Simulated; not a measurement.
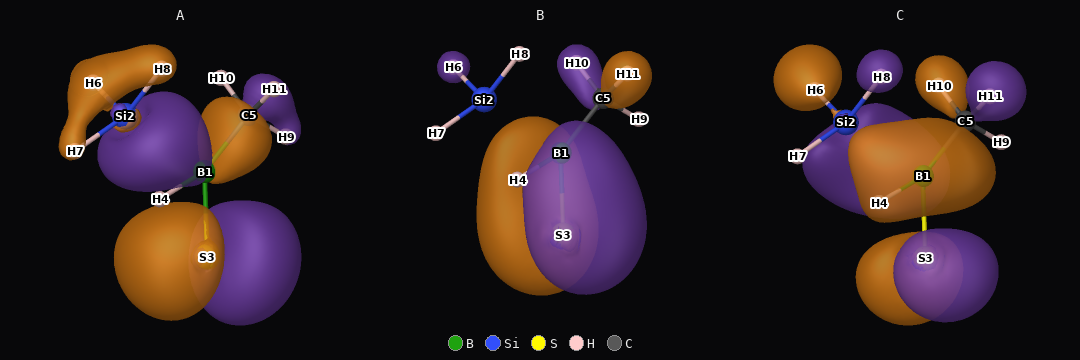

CH4BS···H3Si. Three frontier orbitals at ±0.08 Å⁻³ᐟ² (orange and purple are the two phases), in no order.

A transition-state structure; geometry: PBE0-D4/def2-TZVP.

Theory: RKS PBE0-D4/def2-TZVPP.

Input file:

```
crystal:
  periodic: [false, false, false]
  atoms:
    - {symbol: B, position_ang: [-0.532860, 0.451764, -0.558911]}
    - {symbol: Si, position_ang: [1.395976, -0.588398, -0.165958]}
    - {symbol: S, position_ang: [-0.892046, 1.223443, -2.065902]}
    - {symbol: H, position_ang: [0.497844, 0.483567, -1.376587]}
    - {symbol: C, position_ang: [-1.292042, 0.266180, 0.797114]}
    - {symbol: H, position_ang: [0.936607, -1.988856, 0.004488]}
    - {symbol: H, position_ang: [2.500701, -0.538843, -1.159842]}
    - {symbol: H, position_ang: [1.845697, -0.008619, 1.123175]}
    - {symbol: H, position_ang: [-2.320361, 0.615629, 0.669011]}
    - {symbol: H, position_ang: [-1.316033, -0.771715, 1.141678]}
    - {symbol: H, position_ang: [-0.823586, 0.855847, 1.591733]}
basis:
  gaussian: {orbitals: def2-TZVPP}
hamiltonian: {xc: pbe0, dispersion: d4}
output: {orbitals: {seedname: orbitals}}
```

Launched as:

```sh
dft run in.yaml --threads 4 --pin off --events-out ev --progress --plain --max-ram 9574MiB
```

Q: Order the three orbitals by energy and name them.

A: B is the HOMO−1 (−7.80 eV). It lies mainly on S3 (about 70 %) and B1 (about 20 %). A is the HOMO (−6.44 eV). By Hirshfeld shares it lies mainly on S3 (about 60 %), Si2 (about 15 %) and B1 (about 10 %). C is the LUMO (−1.46 eV). Its weight (Hirshfeld) is mainly on B1 (about 35 %), S3 (about 30 %) and Si2 (about 15 %); π-antibonding (π*) across B1–S3.

Q: What is the HOMO–LUMO gap?

A: 4.98 eV between the orbital energies.

The PBE0-D4/def2-TZVPP run behind this (11 atoms in its input) needed 1.5 s (wall time) on 4 threads of AMD EPYC 9R45. The host was shared with other jobs. The program was a development build.
